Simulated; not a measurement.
## Geometry relaxation, with input and output: K3Cl (part 1 of 2)

System: K3Cl (8 atoms in the cell).
Method: DFT PBE, scalar-relativistic, plane waves, PAW, no spin polarisation.

The structure was built on a prototype by a generator; it need not be a known phase. It belongs to a series of runs on one base structure; here: random cell with space group P-31m (No. 162). Figures and captions count atoms from 1; the log counts them from 0 in places.

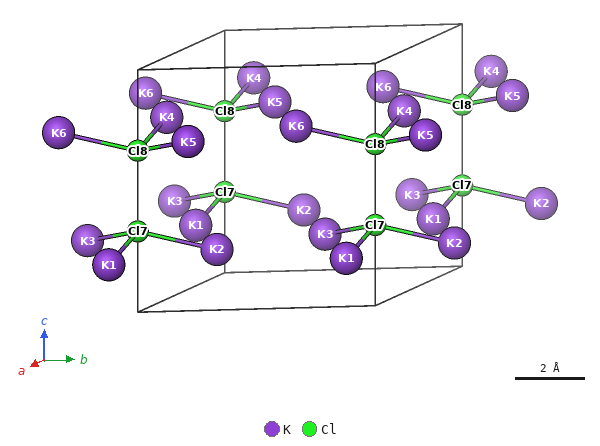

Figure 1. The input geometry (ball-and-stick view of the cell of the calculation, seen slightly off an axis; atoms are numbered from 1 in the order of the input).

**Input file**
```yaml
crystal:
  lattice:
    - [7.0115751688, 0.0, 0.0]
    - [-3.5057875844, 6.0722022167, 0.0]
    - [0.0, 0.0, 7.1815152446]
  atoms:
    - { symbol: K, position: [0.3333333333, 0.0, 0.25] }
    - { symbol: K, position: [0.0, 0.3333333333, 0.25] }
    - { symbol: K, position: [0.6666666667, 0.6666666667, 0.25] }
    - { symbol: K, position: [0.6666666667, 0.0, 0.75] }
    - { symbol: K, position: [0.3333333333, 0.3333333333, 0.75] }
    - { symbol: K, position: [0.0, 0.6666666667, 0.75] }
    - { symbol: Cl, position: [0.0, 0.0, 0.3333333333] }
    - { symbol: Cl, position: [0.0, 0.0, 0.6666666667] }
basis:
  ecutwfc: 420
kpoints:
  mp_grid: { grid: [3, 3, 4] }
hamiltonian:
  xc: pbe
scf:
  occupations: { method: gaussian, width: 0.1 }
  lower_state_search: "off"
output:
  forces: true
  stress: true
  eigenvalues: true
relax:
  adjacent_minimum: "off"
  f_tol: 0.04
  max_steps: 70
  cell: { stress_tol: 0.4 }
```

Run as:
```bash
dft run input.yaml --threads 1 --pin off --max-ram 2560MiB --backend cpu --events-out ev --progress --plain --runs-dir out
```

**What the program printed**
```
Engine: dft, aarch64-unknown-linux-gnu
Pseudopotentials: kind: paw
Pseudopotential: K, paw, valence charge 9, recommended cutoff 420 eV (normal), K.paw
Pseudopotential: Cl, paw, valence charge 7, recommended cutoff 420 eV (normal), Cl.paw
Functional definition: PBE
  parameter kappa = 0.804
  parameter beta = 0.06672455060314922
  exchange = pbe_x(kappa = kappa, mu = beta*pi^2/3)
  correlation = pbe_c(beta = beta)
Crystal: 8 atoms, lattice volume = 305.758 Å³
Basis set: ecut = 420 eV, 6019 PW (Γ), exchange–correlation on 96×96×100 points (8 copies of the dense FFT grid, shifted against one another)
Bands: 42, of which v1, the nominal top of the filled ones, is band 34 counted from 1 (33 counted from 0)
Symmetry: 12 space group operations
Space group: P-31m (ITA 162), of the structure as read, at distance tolerance 6.7e-5 Å
k-points: 10 of 36
Non-local potential: K, projectors of the file, l = 0: 3, l = 1: 2, l = 2: 2
Non-local potential: Cl, projectors of the file, l = 0: 2, l = 1: 2, l = 2: 2
PAW form: soft (Blöchl's): semilocal exchange-correlation on the pseudo side does not see the compensation charge
PAW one-centre angular grid: K, 110 points (default); XC on 64 Gauss nodes
PAW one-centre angular grid: Cl, 110 points (default); XC on 64 Gauss nodes
Initial density: superposition of atomic densities (neutral atoms: chi_scale 0, normalization atom), corrected by the library's trained network
Initial wavefunctions: pseudopotential atomic-orbital guess
Functional: x = pbe(κ = 0.804, μ = 0.2195149727645171), c = pbe(β = 0.06672455060314922)
SCF iter   1: F=—  HF=-11386.021267 eV  |F-HF|=—  |Δ(HF+E_count)|=         —  Δρ=3.42e-3  dr2=1.68e-1  ethr=1.77e-3  ⟨swp⟩=8.6  Hψ=2036  notcnv=0
preconditioner: auto → Kerker (q_TF=auto, 2.124 Å⁻¹)  [metal: Δε(μ)=0.071 eV  Ē_g=5.319 eV  σ=0.100 eV  W_gap=0.38  n_scr=58 (ndim 8)  ℏωp=8.5 eV  f_vac=0.000  D(μ)=6.50/eV (n_scr^D=28)]
SCF iter   2: F=—  HF=-11386.001211 eV  |F-HF|=—  |Δ(HF+E_count)|=   2.01e-2  Δρ=1.98e-3  dr2=7.86e-2  ethr=2.47e-4  ⟨swp⟩=1.0  Hψ=500  notcnv=0
SCF iter   3: F=—  HF=-11385.985538 eV  |F-HF|=—  |Δ(HF+E_count)|=   1.57e-2  Δρ=7.91e-4  dr2=1.29e-2  ethr=1.16e-4  ⟨swp⟩=2.0  Hψ=482  notcnv=0  defer=1
SCF iter   4: F=—  HF=-11385.982252 eV  |F-HF|=—  |Δ(HF+E_count)|=   3.29e-3  Δρ=3.25e-4  dr2=1.10e-3  ethr=1.90e-5  ⟨swp⟩=2.1  Hψ=503  notcnv=0  defer=1
SCF iter   5: F=—  HF=-11385.982202 eV  |F-HF|=—  |Δ(HF+E_count)|=   5.02e-5  Δρ=1.12e-4  dr2=1.93e-4  ethr=1.62e-6  ⟨swp⟩=2.5  Hψ=663  notcnv=0  defer=16
SCF iter   6: F=—  HF=-11385.982197 eV  |F-HF|=—  |Δ(HF+E_count)|=   5.58e-6  Δρ=3.09e-5  dr2=9.91e-6  ethr=2.85e-7  ⟨swp⟩=2.0  Hψ=466  notcnv=0  defer=16
SCF iter   7: F=—  HF=-11385.982140 eV  |F-HF|=—  |Δ(HF+E_count)|=   5.70e-5  Δρ=1.23e-5  dr2=1.44e-6  ethr=1.46e-8  ⟨swp⟩=2.0  Hψ=486  notcnv=0  defer=16
SCF iter   8: F=—  HF=-11385.982140 eV  |F-HF|=—  |Δ(HF+E_count)|=   5.96e-7  Δρ=4.70e-6  dr2=2.09e-7  ethr=2.12e-9  ⟨swp⟩=2.0  Hψ=485  notcnv=0  defer=16
SCF iter   9: F=-11385.982140 eV  HF=-11385.982140 eV  |F-HF|=3.35e-9  |Δ(HF+E_count)|=   4.44e-8  Δρ=1.69e-6  dr2=1.66e-8  ethr=1.47e-10  ⟨swp⟩=10.9  Hψ=1780  notcnv=0
SCF 1 converged in 9 iterations: F = -11385.982140 eV  dr2 = 1.66e-8
  greatest PAW one-centre occupation: 0.989 electrons in one spin orbital (limit 2), on the K atom at site 4 (counted from 0), in its partial waves of l = 0
relax step   1: F+E_penalty+E_count = -11385.98214025 eV  Δ(F+E_penalty+E_count) = +0.000e0 eV  max|allowed force component| = 2.733e0 eV/Å  Δτ_max = 0.0000 Å  P = +11.810 GPa  Ω = 305.758 Å³  (9 SCF iters, dr2 threshold 1.00e-7 eV, accepted)
Crystal: 8 atoms, lattice volume = 347.412 Å³
Basis set: ecut = 420 eV, 6853 PW (Γ), exchange–correlation on 96×96×100 points (8 copies of the dense FFT grid, shifted against one another)
Initial density: handed on by an earlier stage of this run
Initial wavefunctions: those handed on with the density
iter 1 solved again at ethr=9.39e-4 eV; its pass at ethr=3.10e-3 eV (dr2=6.39e-1 eV) is discarded
SCF iter   1: F=—  HF=-11390.358816 eV  |F-HF|=—  |Δ(HF+E_count)|=         —  Δρ=9.75e-3  dr2=6.39e-1  ethr=9.39e-4  ⟨swp⟩=1.0  Hψ=2164  notcnv=0
preconditioner: auto → Resta (q_TF=auto, 2.079 Å⁻¹)  ε∞=3.3  [insulator: Δε(μ)=0.152 eV  Ē_g=5.225 eV  σ=0.100 eV  W_gap=0.68  n_scr=58 (ndim 8)  ℏωp=8.0 eV  f_vac=0.002  D(μ)=5.14/eV (n_scr^D=20)  ε∞_Penn≈3.3]
SCF iter   2: F=—  HF=-11390.187132 eV  |F-HF|=—  |Δ(HF+E_count)|=   1.72e-1  Δρ=4.28e-3  dr2=1.02e-1  ethr=9.39e-4  ⟨swp⟩=2.0  Hψ=562  notcnv=0
SCF iter   3: F=—  HF=-11390.163464 eV  |F-HF|=—  |Δ(HF+E_count)|=   2.37e-2  Δρ=1.28e-3  dr2=8.63e-3  ethr=1.50e-4  ⟨swp⟩=2.0  Hψ=480  notcnv=0
SCF iter   4: F=—  HF=-11390.163656 eV  |F-HF|=—  |Δ(HF+E_count)|=   1.92e-4  Δρ=3.07e-4  dr2=5.74e-4  ethr=1.27e-5  ⟨swp⟩=2.3  Hψ=677  notcnv=0
SCF iter   5: F=—  HF=-11390.163663 eV  |F-HF|=—  |Δ(HF+E_count)|=   6.60e-6  Δρ=9.33e-5  dr2=5.26e-5  ethr=8.45e-7  ⟨swp⟩=2.9  Hψ=766  notcnv=0
SCF iter   6: F=—  HF=-11390.163698 eV  |F-HF|=—  |Δ(HF+E_count)|=   3.48e-5  Δρ=2.11e-5  dr2=2.50e-6  ethr=7.73e-8  ⟨swp⟩=2.3  Hψ=638  notcnv=0
SCF iter   7: F=-11390.163700 eV  HF=-11390.163700 eV  |F-HF|=9.15e-8  |Δ(HF+E_count)|=   2.14e-6  Δρ=5.79e-6  dr2=1.59e-7  ethr=1.18e-9  ⟨swp⟩=8.5  Hψ=1911  notcnv=0
SCF 2 converged in 7 iterations: F = -11390.163700 eV  dr2 = 1.59e-7
  greatest PAW one-centre occupation: 0.988 electrons in one spin orbital (limit 2), on the K atom at site 5 (counted from 0), in its partial waves of l = 0
relax step   2: F+E_penalty+E_count = -11390.16369997 eV  Δ(F+E_penalty+E_count) = -4.182e0 eV  max|allowed force component| = 1.305e0 eV/Å  Δτ_max = 0.1683 Å  P = +4.567 GPa  Ω = 347.412 Å³  energy of the carried Pulay correction = -4.418e-4 eV  (7 SCF iters, dr2 threshold 8.00e-7 eV, accepted)
Crystal: 8 atoms, lattice volume = 388.701 Å³
Basis set: ecut = 420 eV, 7555 PW (Γ), exchange–correlation on 96×96×100 points (8 copies of the dense FFT grid, shifted against one another)
iter 1 solved again at ethr=1.34e-3 eV; its pass at ethr=3.10e-3 eV (dr2=9.08e-1 eV) is discarded
SCF iter   1: F=—  HF=-11391.515195 eV  |F-HF|=—  |Δ(HF+E_count)|=         —  Δρ=6.79e-3  dr2=9.14e-1  ethr=1.34e-3  ⟨swp⟩=1.0  Hψ=2155  notcnv=0
preconditioner: auto → LDOS  [insulator: Δε(μ)=0.189 eV  Ē_g=5.195 eV  σ=0.100 eV  W_gap=0.73  n_scr=58 (ndim 8)  ℏωp=7.5 eV  f_vac=0.017  D(μ)=4.17/eV (n_scr^D=20)  ε∞_Penn≈3.1  β→1.0]
SCF iter   2: F=—  HF=-11391.500889 eV  |F-HF|=—  |Δ(HF+E_count)|=   1.43e-2  Δρ=9.27e-3  dr2=7.73e-1  ethr=1.34e-3  ⟨swp⟩=3.3  Hψ=926  notcnv=0  defer=2
SCF iter   3: F=—  HF=-11391.279630 eV  |F-HF|=—  |Δ(HF+E_count)|=   2.21e-1  Δρ=9.41e-4  dr2=5.43e-3  ethr=1.14e-3  ⟨swp⟩=2.1  Hψ=651  notcnv=0  defer=19
SCF iter   4: F=—  HF=-11391.278907 eV  |F-HF|=—  |Δ(HF+E_count)|=   7.24e-4  Δρ=2.79e-4  dr2=7.60e-4  ethr=7.99e-6  ⟨swp⟩=2.2  Hψ=685  notcnv=0  defer=19
SCF iter   5: F=—  HF=-11391.278959 eV  |F-HF|=—  |Δ(HF+E_count)|=   5.20e-5  Δρ=9.87e-5  dr2=7.05e-5  ethr=1.12e-6  ⟨swp⟩=2.0  Hψ=678  notcnv=0  defer=19
SCF iter   6: F=—  HF=-11391.278991 eV  |F-HF|=—  |Δ(HF+E_count)|=   3.21e-5  Δρ=3.92e-5  dr2=1.02e-5  ethr=1.04e-7  ⟨swp⟩=2.0  Hψ=680  notcnv=0  defer=19
SCF iter   7: F=—  HF=-11391.278993 eV  |F-HF|=—  |Δ(HF+E_count)|=   1.95e-6  Δρ=1.31e-5  dr2=1.60e-6  ethr=1.50e-8  ⟨swp⟩=2.0  Hψ=662  notcnv=0  defer=19
SCF iter   8: F=-11391.278993 eV  HF=-11391.278993 eV  |F-HF|=5.67e-8  |Δ(HF+E_count)|=   9.77e-8  Δρ=5.52e-6  dr2=1.44e-7  ethr=1.18e-9  ⟨swp⟩=11.3  Hψ=1770  notcnv=0
SCF 3 converged in 8 iterations: F = -11391.278993 eV  dr2 = 1.44e-7
relax step   3: F+E_penalty+E_count = -11391.27899276 eV  Δ(F+E_penalty+E_count) = -1.115e0 eV  max|allowed force component| = 7.671e-1 eV/Å  Δτ_max = 0.0916 Å  P = +2.233 GPa  Ω = 388.701 Å³  energy of the carried Pulay correction = -8.279e-4 eV  (8 SCF iters, dr2 threshold 8.00e-7 eV, accepted)
Crystal: 8 atoms, lattice volume = 429.387 Å³
Basis set: ecut = 420 eV, 8419 PW (Γ), exchange–correlation on 96×96×100 points (8 copies of the dense FFT grid, shifted against one another)
iter 1 solved again at ethr=5.80e-4 eV; its pass at ethr=3.10e-3 eV (dr2=3.94e-1 eV) is discarded
SCF iter   1: F=—  HF=-11391.947247 eV  |F-HF|=—  |Δ(HF+E_count)|=         —  Δρ=5.35e-3  dr2=3.97e-1  ethr=5.80e-4  ⟨swp⟩=1.0  Hψ=2081  notcnv=0
preconditioner: auto → LDOS  [insulator: Δε(μ)=0.245 eV  Ē_g=4.959 eV  σ=0.100 eV  W_gap=0.80  n_scr=70 (ndim 8)  ℏωp=7.2 eV  f_vac=0.015  D(μ)=3.79/eV (n_scr^D=20)  ε∞_Penn≈3.1  β→1.0]
SCF iter   2: F=—  HF=-11391.958361 eV  |F-HF|=—  |Δ(HF+E_count)|=   1.11e-2  Δρ=6.90e-3  dr2=4.40e-1  ethr=5.80e-4  ⟨swp⟩=3.1  Hψ=857  notcnv=0  defer=2
SCF iter   3: F=—  HF=-11391.817420 eV  |F-HF|=—  |Δ(HF+E_count)|=   1.41e-1  Δρ=7.23e-4  dr2=3.43e-3  ethr=5.80e-4  ⟨swp⟩=2.0  Hψ=578  notcnv=0  defer=7
SCF iter   4: F=—  HF=-11391.817048 eV  |F-HF|=—  |Δ(HF+E_count)|=   3.72e-4  Δρ=2.54e-4  dr2=4.61e-4  ethr=5.04e-6  ⟨swp⟩=2.0  Hψ=692  notcnv=0  defer=7
SCF iter   5: F=—  HF=-11391.817002 eV  |F-HF|=—  |Δ(HF+E_count)|=   4.58e-5  Δρ=7.87e-5  dr2=7.06e-5  ethr=6.78e-7  ⟨swp⟩=2.0  Hψ=671  notcnv=0  defer=11
SCF iter   6: F=—  HF=-11391.817026 eV  |F-HF|=—  |Δ(HF+E_count)|=   2.37e-5  Δρ=2.93e-5  dr2=6.93e-6  ethr=1.04e-7  ⟨swp⟩=2.0  Hψ=668  notcnv=0  defer=11
SCF iter   7: F=-11391.817026 eV  HF=-11391.817026 eV  |F-HF|=7.22e-8  |Δ(HF+E_count)|=   4.72e-9  Δρ=8.93e-6  dr2=7.63e-7  ethr=1.18e-9  ⟨swp⟩=11.6  Hψ=2049  notcnv=0
SCF 4 converged in 7 iterations: F = -11391.817026 eV  dr2 = 7.63e-7
relax step   4: F+E_penalty+E_count = -11391.81702576 eV  Δ(F+E_penalty+E_count) = -5.380e-1 eV  max|allowed force component| = 3.899e-1 eV/Å  Δτ_max = 0.1183 Å  P = +0.865 GPa  Ω = 429.387 Å³  energy of the carried Pulay correction = -1.167e-3 eV  (7 SCF iters, dr2 threshold 8.00e-7 eV, accepted)
Crystal: 8 atoms, lattice volume = 472.419 Å³
Basis set: ecut = 420 eV, 9247 PW (Γ), exchange–correlation on 96×96×100 points (8 copies of the dense FFT grid, shifted against one another)
iter 1 solved again at ethr=6.65e-4 eV; its pass at ethr=3.10e-3 eV (dr2=4.52e-1 eV) is discarded
SCF iter   1: F=—  HF=-11392.143964 eV  |F-HF|=—  |Δ(HF+E_count)|=         —  Δρ=5.92e-3  dr2=4.58e-1  ethr=6.65e-4  ⟨swp⟩=1.0  Hψ=2027  notcnv=0
preconditioner: auto → LDOS  [insulator: Δε(μ)=0.200 eV  Ē_g=4.901 eV  σ=0.100 eV  W_gap=0.75  n_scr=70 (ndim 8)  ℏωp=6.8 eV  f_vac=0.012  D(μ)=3.79/eV (n_scr^D=20)  ε∞_Penn≈2.9  β→1.0]
SCF iter   2: F=—  HF=-11392.150446 eV  |F-HF|=—  |Δ(HF+E_count)|=   6.48e-3  Δρ=7.02e-3  dr2=4.44e-1  ethr=6.65e-4  ⟨swp⟩=3.2  Hψ=875  notcnv=0  defer=2
SCF iter   3: F=—  HF=-11392.002847 eV  |F-HF|=—  |Δ(HF+E_count)|=   1.48e-1  Δρ=6.68e-4  dr2=2.79e-3  ethr=6.53e-4  ⟨swp⟩=2.9  Hψ=802  notcnv=0  defer=8
SCF iter   4: F=—  HF=-11392.002733 eV  |F-HF|=—  |Δ(HF+E_count)|=   1.14e-4  Δρ=3.02e-4  dr2=7.35e-4  ethr=4.10e-6  ⟨swp⟩=2.0  Hψ=689  notcnv=0  defer=8
SCF iter   5: F=—  HF=-11392.002760 eV  |F-HF|=—  |Δ(HF+E_count)|=   2.69e-5  Δρ=7.60e-5  dr2=8.63e-5  ethr=1.08e-6  ⟨swp⟩=2.0  Hψ=679  notcnv=0  defer=8
SCF iter   6: F=—  HF=-11392.002782 eV  |F-HF|=—  |Δ(HF+E_count)|=   2.22e-5  Δρ=2.67e-5  dr2=5.15e-6  ethr=1.27e-7  ⟨swp⟩=2.2  Hψ=523  notcnv=0  defer=8
SCF iter   7: F=—  HF=-11392.002782 eV  |F-HF|=—  |Δ(HF+E_count)|=   3.24e-8  Δρ=8.89e-6  dr2=9.68e-7  ethr=1.18e-9  ⟨swp⟩=11.7  Hψ=2139  notcnv=0
SCF iter   8: F=-11392.002782 eV  HF=-11392.002782 eV  |F-HF|=7.20e-8  |Δ(HF+E_count)|=   1.03e-8  Δρ=4.59e-6  dr2=1.43e-7  ethr=1.18e-9  ⟨swp⟩=4.1  Hψ=1238  notcnv=0
SCF 5 converged in 8 iterations: F = -11392.002782 eV  dr2 = 1.43e-7
relax step   5: F+E_penalty+E_count = -11392.00278222 eV  Δ(F+E_penalty+E_count) = -1.858e-1 eV  max|allowed force component| = 1.640e-1 eV/Å  Δτ_max = 0.1172 Å  P = +0.159 GPa  Ω = 472.419 Å³  energy of the carried Pulay correction = -1.487e-3 eV  (8 SCF iters, dr2 threshold 8.00e-7 eV, accepted)
Crystal: 8 atoms, lattice volume = 482.650 Å³
Basis set: ecut = 420 eV, 9453 PW (Γ), exchange–correlation on 96×96×100 points (8 copies of the dense FFT grid, shifted against one another)
iter 1 solved again at ethr=4.09e-4 eV; its pass at ethr=3.10e-3 eV (dr2=2.78e-1 eV) is discarded
SCF iter   1: F=—  HF=-11392.113180 eV  |F-HF|=—  |Δ(HF+E_count)|=         —  Δρ=4.76e-3  dr2=2.78e-1  ethr=4.09e-4  ⟨swp⟩=1.0  Hψ=1975  notcnv=0
preconditioner: auto → LDOS  [insulator: Δε(μ)=0.247 eV  Ē_g=4.597 eV  σ=0.100 eV  W_gap=0.79  n_scr=70 (ndim 8)  ℏωp=6.8 eV  f_vac=0.021  D(μ)=3.77/eV (n_scr^D=20)  ε∞_Penn≈3.2  β→1.0]
SCF iter   2: F=—  HF=-11392.150228 eV  |F-HF|=—  |Δ(HF+E_count)|=   3.70e-2  Δρ=5.79e-3  dr2=3.60e-1  ethr=4.09e-4  ⟨swp⟩=2.2  Hψ=833  notcnv=0  defer=2
SCF iter   3: F=—  HF=-11392.035796 eV  |F-HF|=—  |Δ(HF+E_count)|=   1.14e-1  Δρ=9.69e-4  dr2=8.94e-3  ethr=4.09e-4  ⟨swp⟩=2.0  Hψ=486  notcnv=0  defer=2
SCF iter   4: F=—  HF=-11392.033017 eV  |F-HF|=—  |Δ(HF+E_count)|=   2.78e-3  Δρ=1.58e-4  dr2=1.27e-4  ethr=1.31e-5  ⟨swp⟩=2.0  Hψ=519  notcnv=0  defer=2
SCF iter   5: F=—  HF=-11392.032894 eV  |F-HF|=—  |Δ(HF+E_count)|=   1.24e-4  Δρ=3.67e-5  dr2=2.88e-5  ethr=1.87e-7  ⟨swp⟩=2.0  Hψ=679  notcnv=0  defer=2
SCF iter   6: F=—  HF=-11392.032889 eV  |F-HF|=—  |Δ(HF+E_count)|=   4.25e-6  Δρ=1.52e-5  dr2=1.06e-6  ethr=4.23e-8  ⟨swp⟩=2.0  Hψ=671  notcnv=0  defer=2
SCF iter   7: F=-11392.032889 eV  HF=-11392.032889 eV  |F-HF|=2.44e-8  |Δ(HF+E_count)|=   1.55e-8  Δρ=3.01e-6  dr2=1.06e-7  ethr=1.18e-9  ⟨swp⟩=8.4  Hψ=1691  notcnv=0
SCF 6 converged in 7 iterations: F = -11392.032889 eV  dr2 = 1.06e-7
relax step   6: F+E_penalty+E_count = -11392.03288949 eV  Δ(F+E_penalty+E_count) = -3.011e-2 eV  max|allowed force component| = 1.358e-2 eV/Å  Δτ_max = 0.1285 Å  P = -0.036 GPa  Ω = 482.650 Å³  energy of the carried Pulay correction = -1.559e-3 eV  (7 SCF iters, dr2 threshold 8.00e-7 eV, accepted)
Basis set: ecut = 420 eV, 9453 PW (Γ), exchange–correlation on 120×120×108 points (8 copies of the dense FFT grid, shifted against one another)
Initial wavefunctions: pseudopotential atomic-orbital guess (no wavefunctions were taken with the density)
iter 1 solved again at ethr=8.11e-7 eV; its pass at ethr=3.10e-3 eV (dr2=5.52e-4 eV) is discarded
SCF iter   1: F=—  HF=-11392.097891 eV  |F-HF|=—  |Δ(HF+E_count)|=         —  Δρ=7.69e-4  dr2=5.46e-4  ethr=8.11e-7  ⟨swp⟩=3.1  Hψ=3072  notcnv=0
preconditioner: auto → LDOS  [insulator: Δε(μ)=0.258 eV  Ē_g=4.562 eV  σ=0.100 eV  W_gap=0.82  n_scr=70 (ndim 8)  ℏωp=6.8 eV  f_vac=0.014  D(μ)=3.86/eV (n_scr^D=20)  ε∞_Penn≈3.2  β→1.0]
SCF iter   2: F=—  HF=-11392.099415 eV  |F-HF|=—  |Δ(HF+E_count)|=   1.52e-3  Δρ=1.77e-4  dr2=1.08e-4  ethr=8.02e-7  ⟨swp⟩=2.0  Hψ=761  notcnv=0
SCF iter   3: F=—  HF=-11392.099373 eV  |F-HF|=—  |Δ(HF+E_count)|=   4.17e-5  Δρ=3.39e-5  dr2=3.66e-6  ethr=1.58e-7  ⟨swp⟩=2.0  Hψ=706  notcnv=0
SCF iter   4: F=—  HF=-11392.099251 eV  |F-HF|=—  |Δ(HF+E_count)|=   1.22e-4  Δρ=3.93e-6  dr2=4.12e-8  ethr=5.38e-9  ⟨swp⟩=2.0  Hψ=751  notcnv=0
SCF iter   5: F=—  HF=-11392.099251 eV  |F-HF|=—  |Δ(HF+E_count)|=   3.52e-8  Δρ=1.22e-6  dr2=8.63e-9  ethr=7.53e-12  ⟨swp⟩=8.6  Hψ=1786  notcnv=0
SCF iter   6: F=-11392.099251 eV  HF=-11392.099251 eV  |F-HF|=2.82e-10  |Δ(HF+E_count)|=  6.84e-10  Δρ=2.44e-7  dr2=8.44e-10  ethr=7.53e-12  ⟨swp⟩=4.0  Hψ=1283  notcnv=0
SCF 7 converged in 6 iterations: F = -11392.099251 eV  dr2 = 8.44e-10
relax step   7: F+E_penalty+E_count = -11392.09925112 eV  Δ(F+E_penalty+E_count) = -6.636e-2 eV  max|allowed force component| = 1.581e-2 eV/Å  Δτ_max = 0.0000 Å  P = +0.187 GPa  Ω = 482.650 Å³  stress off target by 2.37e-1 GPa  SCF on the basis re-selected at this cell (its energy is not comparable with the rows above)  (6 SCF iters)
```

Cost: the PBE cell relaxation behind this (8 atoms in its input) needed 82 s on one thread of Arm Neoverse V1, with a peak memory of 0.63 GiB. The host was shared, and the program was a development build.
